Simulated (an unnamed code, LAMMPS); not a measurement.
# Hybrid functionals on glassy CaAl2Si6O16 (125 atoms), part 4 of 4

Aim: see how levels and forces of glassy CaAl2Si6O16 (125 atoms) change from semilocal to hybrid functionals, and at what cost.

unnamed code; Kohn-Sham DFT, PBE, PAW (set soft_2), plane waves.

The cell: 10 Al, 5 Ca, 80 O and 30 Si. The quench rate of 10 K/ps far exceeds what a furnace or splat quench reaches. The starting topology of bonds comes from the classical model. The Brillouin zone is sampled at Γ only, in a cell whose shortest periodic width is 12 Å.

So far. Step 9 (Functional B3LYP): Forces differ from the reference by 150 meV/Å r.m.s., 12 % of their size; the pressure by -3.1 GPa and the gap by +2.0 eV. Step 10 (A run with a doubtful setting): The fault in the input: tetrahedra on support functions (support_functions.accuracy = "low" and scf.occupations.method = "tetrahedron"). The fix is to go back to the occupations of the reference.

## 13. Local order

Bonds and neighbours are counted at the geometry of the runs.

Density 2.65 g/cm³, 12.99 Å³ an atom.

Pair distribution functions g(r), in bins of 0.2 Å:

| r (Å) | total | O-O | O-Si | O-Al | O-Ca | Si-Si | Si-Al |
| --- | --- | --- | --- | --- | --- | --- | --- |
| 1.50 | 1.39 | 0.00 | 4.51 | 0.00 | 0.00 | 0.00 | 0.00 |
| 1.70 | 3.31 | 0.00 | 7.91 | 8.59 | 0.00 | 0.00 | 0.00 |
| 1.90 | 0.19 | 0.00 | 0.00 | 1.88 | 0.00 | 0.00 | 0.00 |
| 2.10 | 0.06 | 0.00 | 0.00 | 0.38 | 0.34 | 0.00 | 0.00 |
| 2.30 | 0.15 | 0.11 | 0.00 | 0.00 | 2.06 | 0.00 | 0.00 |
| 2.50 | 1.07 | 2.21 | 0.00 | 0.00 | 3.13 | 0.00 | 0.32 |
| 2.70 | 1.60 | 3.59 | 0.04 | 0.11 | 1.55 | 0.00 | 0.31 |
| 2.90 | 0.66 | 1.10 | 0.06 | 0.20 | 0.80 | 1.16 | 0.78 |
| 3.10 | 0.94 | 0.59 | 0.25 | 0.58 | 0.67 | 4.71 | 4.70 |
| 3.30 | 0.88 | 0.82 | 0.71 | 1.16 | 0.45 | 0.41 | 2.20 |
| 3.50 | 0.88 | 0.88 | 1.00 | 1.11 | 0.40 | 0.00 | 0.36 |
| 3.70 | 0.91 | 0.64 | 1.37 | 1.41 | 0.59 | 0.00 | 0.31 |
| 3.90 | 1.13 | 0.62 | 1.86 | 1.42 | 1.17 | 0.47 | 0.56 |
| 4.10 | 1.17 | 0.59 | 1.90 | 1.68 | 1.34 | 0.93 | 0.89 |
| 4.30 | 1.23 | 0.88 | 1.69 | 1.67 | 0.97 | 1.09 | 0.92 |
| 4.50 | 0.98 | 0.91 | 0.94 | 0.96 | 1.75 | 1.33 | 1.27 |
| 4.70 | 0.99 | 1.19 | 0.63 | 0.66 | 2.33 | 1.11 | 0.98 |
| 4.90 | 1.12 | 1.54 | 0.59 | 1.01 | 0.47 | 1.80 | 1.18 |
| 5.10 | 1.10 | 1.53 | 0.67 | 0.65 | 1.00 | 1.10 | 1.32 |
| 5.30 | 1.00 | 1.32 | 0.77 | 0.51 | 0.52 | 1.12 | 1.22 |
| 5.50 | 0.97 | 0.94 | 0.93 | 0.80 | 0.91 | 1.62 | 1.27 |
| 5.70 | 0.90 | 0.80 | 1.04 | 1.09 | 0.40 | 0.92 | 0.86 |

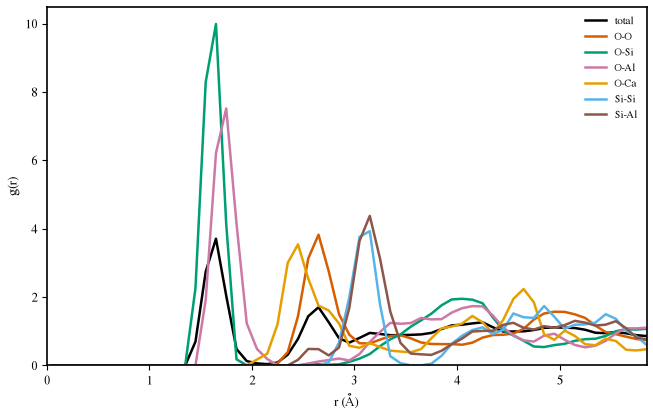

Pair distribution functions, lightly smoothed.

Bonds by pair of elements; cutoffs follow the first minimum of g(r), held within bounds set by covalent radii, and pairs that aren't listed don't count as bonded:

| pair A-B | cutoff (Å) | bonds | mean length (Å) | spread (Å) | shortest (Å) | B about A | A about B |
| --- | --- | --- | --- | --- | --- | --- | --- |
| O-Si | 2.12 | 120 | 1.61 | 0.043 | 1.51 | 1.5 | 4 |
| O-Al | 2.43 | 41 | 1.76 | 0.101 | 1.62 | 0.512 | 4.1 |
| O-Ca | 3.08 | 33 | 2.56 | 0.213 | 2.19 | 0.412 | 6.6 |

How many atoms have how many bonded neighbours:

| element | mean | 2 | 3 | 4 | 5 | 6 | 7 | 8 |
| --- | --- | --- | --- | --- | --- | --- | --- | --- |
| Al | 4.1 | 0 | 0 | 9 | 1 | 0 | 0 | 0 |
| Ca | 6.6 | 0 | 0 | 0 | 0 | 3 | 1 | 1 |
| O | 2.42 | 49 | 28 | 3 | 0 | 0 | 0 | 0 |
| Si | 4 | 0 | 0 | 30 | 0 | 0 | 0 | 0 |

Oxygen atoms by the number of network formers (Si, P, Ge, B, Al, As, Ga) bound to them:

```
network formers bound to O  O atoms  per cent
                         0        0         0
                         1        4         5
                         2       71      88.8
                         3        5       6.2
```

Network units: each former by its oxygen neighbours and how many of them bridge to another former:

```csv
former,O neighbours,bridging O,atoms
Si,4,3,4
Si,4,4,26
Al,4,4,9
Al,5,5,1
```

Rings of the network by King's shortest-path rule, up to 12 atoms, one path for each pair of neighbours; H, halogens, alkali and alkaline-earth atoms are left out, and the last column divides by all other atoms, bonded or not:

```
ring size (atoms)  rings  per network atom
                4      2             0.017
                6      2             0.017
                8     10             0.083
               10     15             0.125
               12     27             0.225
```

First main peaks of g(r), for some of the pairs, lie near 2.6 Å (O-O), 1.6 Å (O-Si), 1.7 Å (O-Al), 2.4 Å (O-Ca), 3.1 Å (Si-Si) and 3.1 Å (Si-Al). With the cutoffs above, 90 % of Al atoms have 4, 60 % of Ca atoms have 6, 61 % of O atoms have 2 and all Si atoms have 4 bonded neighbours. 89 % of the oxygens bridge two formers (Si and Al) and 5 % are non-bridging; 6 % join three. The commonest Si unit has 4 oxygens, 4 of them shared with other formers (26 of 30 atoms). Rings of 12 atoms are the most common (48 % of those counted); sizes run from 4 to 12, where the search stops.

The surroundings of O63, which has 4 bonded neighbours where the commonest count for O is 2, nearest first, numbered as they follow in the input and with coordinates relative to it.

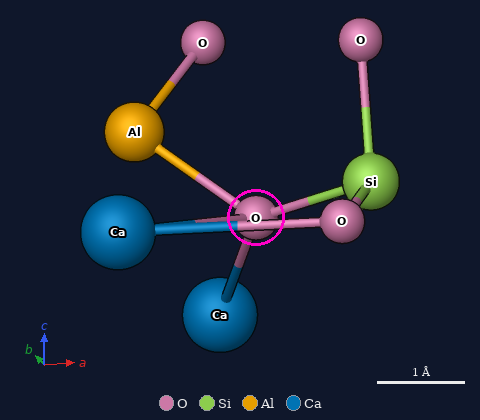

The atoms of the table, within 2.7 Å (arrows a, b, c point along x, y, z); some may hide others; the central atom is ringed.

| atom | x | y | z | distance (Å) | bonds | Löwdin charge (e) | Fx | Fy | Fz (eV/Å) |
| --- | --- | --- | --- | --- | --- | --- | --- | --- | --- |
| O63 | 0.00 | 0.00 | 0.00 | 0.00 | 4 | -0.90 | -0.41 | -0.25 | -1.07 |
| Si121 | 1.14 | -1.03 | 0.59 | 1.64 | 4 | 1.78 | -0.74 | 0.32 | 0.56 |
| Al3 | -1.22 | 1.03 | 0.85 | 1.81 | 4 | 1.21 | -0.55 | 0.97 | 0.61 |
| Ca15 | -0.02 | 1.93 | -1.55 | 2.48 | 6 | 1.82 | -0.30 | -0.26 | -1.36 |
| O49 | 1.12 | -0.55 | 2.16 | 2.50 | 2 | -0.78 | 0.68 | -0.14 | 1.03 |
| O21 | 0.50 | -2.48 | 0.46 | 2.57 | 3 | -0.83 | -0.32 | 1.24 | -0.99 |
| O48 | -0.18 | 2.09 | 1.64 | 2.66 | 2 | -0.87 | 0.87 | 0.43 | 0.01 |
| Ca13 | -1.99 | -1.75 | 0.28 | 2.67 | 7 | 1.83 | 0.48 | 0.06 | 0.62 |

The column of bonds counts only the pairs O-Si within 2.12 Å, O-Al within 2.43 Å, O-Ca within 3.08 Å; other neighbours, such as metal atoms beside each other in a compound, aren't counted, and periodic images can show an atom twice.

## 14. Results

| Property | Result |
| --- | --- |
| free energy per atom | -632.5346 eV/atom |
| pressure | 7.382 GPa |
| r.m.s. force component | 1.221 eV/Å |
| gap (highest filled to lowest empty level) | 3.451 eV |
| wall time of the 7 DFT runs | 2.9 min |

What this shows: In order of size, the gap is 3.28 eV (LDA), 3.37 eV (PBEsol), 3.45 eV (PBE), 4.02 eV (r2SCAN), 5.09 eV (HSE06), 5.43 eV (B3LYP) and 5.86 eV (PBE0). Among the changes of functional, dispersion, potentials or spin set against this reference, functional PBE0 moves the forces most, by 163 meV/Å r.m.s. (13 %). The gap changes by +1.64 eV with HSE06.

The highest filled and lowest empty levels differ by 3.45 eV (at Γ alone); a semilocal functional tends to put such gaps too low. In a disordered cell it changes from sample to sample, and tail or defect levels can set it. With the cutoffs above, 90 % of Al atoms have 4, 60 % of Ca atoms have 6, 61 % of O atoms have 2 and all Si atoms have 4 bonded neighbours. 89 % of the oxygens bridge two formers (Si and Al) and 5 % are non-bridging; 6 % join three.

What to keep in mind: The force components of 1.2 eV/Å r.m.s. reflect the temperature of the frame as well as the gap between the generating potential and DFT. The stress is far from hydrostatic: its diagonal is 5.9, 9.9, 6.4 GPa, compression counted positive. The pressure of 7.4 GPa is that of one thermal frame, in which the classical model's bond lengths enter as well as the volume, without the kinetic term.

Against the measurements quoted at the start:

| quantity | measured | this cell | difference | method of the measurement |
| --- | --- | --- | --- | --- |
| nearest Ca–O distance | 2.32 Å | 2.43 Å | +4.7 % | high-energy XRD, PDF Gaussian fit |
| number of O about Ca | 5.3 | 6.6 | +24.5 % | high-energy XRD, PDF Gaussian fit |

The cell differs from the measured distances by up to 4.7 % and neighbour counts by up to 24.5 %. Distances of this cell are positions of the first main peak of g(r), or bond means where the peak is narrow; means over all bonds within a cutoff lie farther out for broad shells. The network comes from the model that made the cell; DFT did not move the atoms, so distances and counts test that model. Our coordination numbers hang on a cutoff, and experiments count neighbours in their own ways.

Wall times in the study that this comes from, which may hold more runs than are used here (CaAl2Si6O16, 125 atoms), on shared hosts:

| program | run | level | k-mesh | cutoff | hardware | wall time |
| --- | --- | --- | --- | --- | --- | --- |
| unnamed code | SCF and DOS | PBE | 1×1×1 | 420 eV | 1 × NVIDIA H100 80GB HBM3 with 6 threads of AMD EPYC 7R13 (Zen 3) | 3.8 s |
| unnamed code | SCF and DOS | HSE06 | 1×1×1 | 420 eV | 1 × NVIDIA H100 80GB HBM3 with 6 threads of AMD EPYC 7R13 (Zen 3) | 47 s |
| unnamed code | SCF and DOS | r2SCAN | 1×1×1 | 500 eV | 1 × NVIDIA H100 80GB HBM3 with 6 threads of AMD EPYC 7R13 (Zen 3) | 5.4 s |
| unnamed code | SCF and DOS | LDA | 1×1×1 | 420 eV | 1 × NVIDIA H100 80GB HBM3 with 6 threads of AMD EPYC 7R13 (Zen 3) | 3 s |
| unnamed code | SCF and DOS | PBE0 | 1×1×1 | 420 eV | 1 × NVIDIA H100 80GB HBM3 with 6 threads of AMD EPYC 7R13 (Zen 3) | 55 s |
| unnamed code | SCF and DOS | PBEsol | 1×1×1 | 420 eV | 1 × NVIDIA H100 80GB HBM3 with 6 threads of AMD EPYC 7R13 (Zen 3) | 4 s |
| unnamed code | SCF and DOS | B3LYP | 1×1×1 | 420 eV | 1 × NVIDIA H100 80GB HBM3 with 6 threads of AMD EPYC 7R13 (Zen 3) | 58 s |

[Logs are printed without paths, hosts, clocks, repeated set-up lines and the standing remarks that a program may print on its own settings, such as how far it seeks lower states.]

[Hosts, paths, dates, database ids (printed as entryN), source tags and the programs' standing remarks are cut or masked in the printed files.]
